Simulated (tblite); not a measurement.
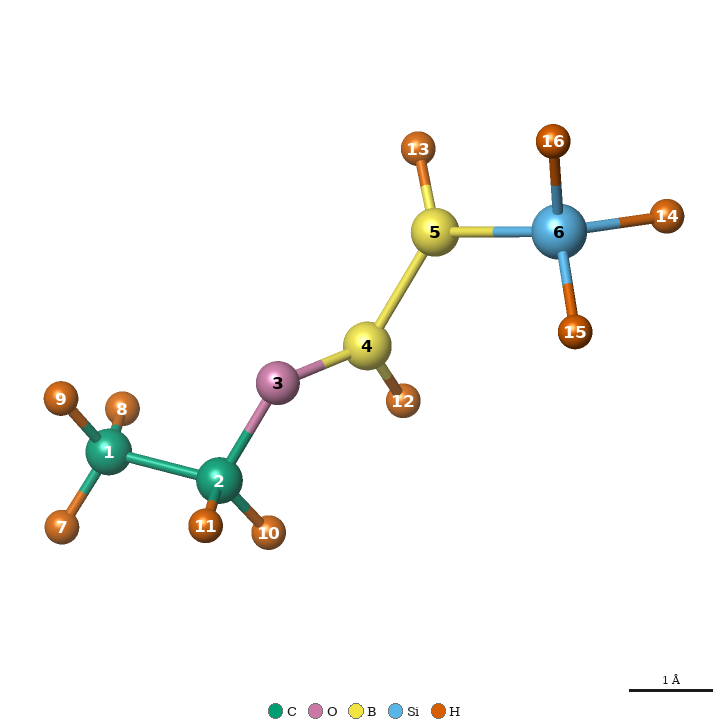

The atoms are numbered. The geometry was computed by an optimisation with GFN2-xTB. A GFN2-xTB frequency run at this geometry shows a minimum.

List the bonds and their lengths.

```
   bond  length (Å)   order
  C1–C2       1.525  single
  C1–H7       1.087  single
  C1–H8       1.088  single
  C1–H9       1.087  single
  C2–O3       1.409  single
 C2–H10       1.098  single
 C2–H11       1.097  single
  O3–B4       1.337  single
  B4–B5       1.643  single
 B4–H12       1.202  single
 B5–Si6       1.961  single
 B5–H13       1.176  single
Si6–H14       1.476  single
Si6–H15       1.473  single
Si6–H16       1.474  single
```

Time and hardware: the GFN2-xTB harmonic vibrations run behind this needed 0.69 s of wall time on one thread of Arm Neoverse N1. Shared host.
